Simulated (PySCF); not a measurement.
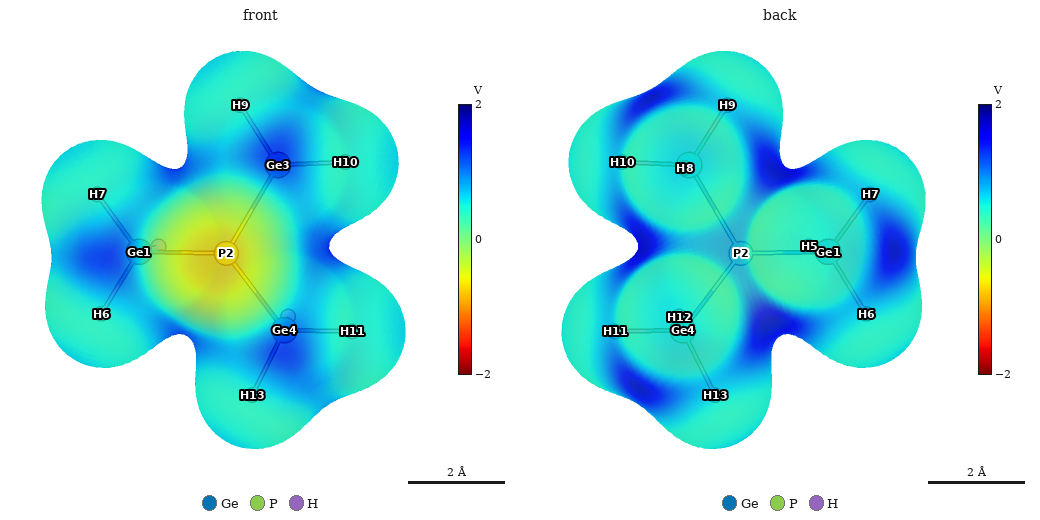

Figure. Ge3H9P. The molecular electrostatic potential painted on the density surface at 0.004 e/bohr³, seen from the front and from behind; red is negative and blue positive.

Geometry: PBE0-D3(BJ)/def2-SVP.

Method: PySCF 2.14.0, PBE/pcJ-1 Ge:dyall-v2z P:us-pcJ-1, SCF density, gas phase, X2C.

The calculation's input:

```
{"job": {"kind": "hnmr", "xc": "PBE", "basis": {"default": "pcJ-1", "Ge": "dyall-v2z", "P": "us-pcJ-1"}, "rel": "so"}, "charge": 0, "multiplicity": 1}
Ge     2.020440    -0.766483     0.277362
P      0.208482     0.177638    -0.828365
Ge    -0.143843     1.936378     0.649588
Ge    -1.419442    -1.242547     0.028006
H      1.750780    -0.966163     1.783056
H      2.321458    -2.128671    -0.372068
H      3.229748     0.168664     0.095443
H     -0.180058     1.469204     2.119545
H      0.998435     2.951656     0.464793
H     -1.485940     2.599709     0.292210
H     -2.798285    -0.662350    -0.335638
H     -1.317107    -1.396685     1.559788
H     -1.250724    -2.621168    -0.635545
```

Launched as:

```sh
OMP_NUM_THREADS=1 python heavy_run.py task.json out
```

**Describe the electrostatic potential map.**

The most negative region (about −0.7 V, or −16 kcal/mol for a unit charge) lies over P2, the most positive (about +1.7 V, or +39 kcal/mol for a unit charge) over Ge1, Ge3 and Ge4.

**What dipole moment does the calculation give?**

Its dipole moment is 0.63 D.

Time and hardware: the PySCF run behind this (13 atoms in its input) needed 2.3 min of wall time on one thread of Intel Xeon Platinum 8488C, with a peak memory of 1.8 GiB. The host was shared with other jobs.
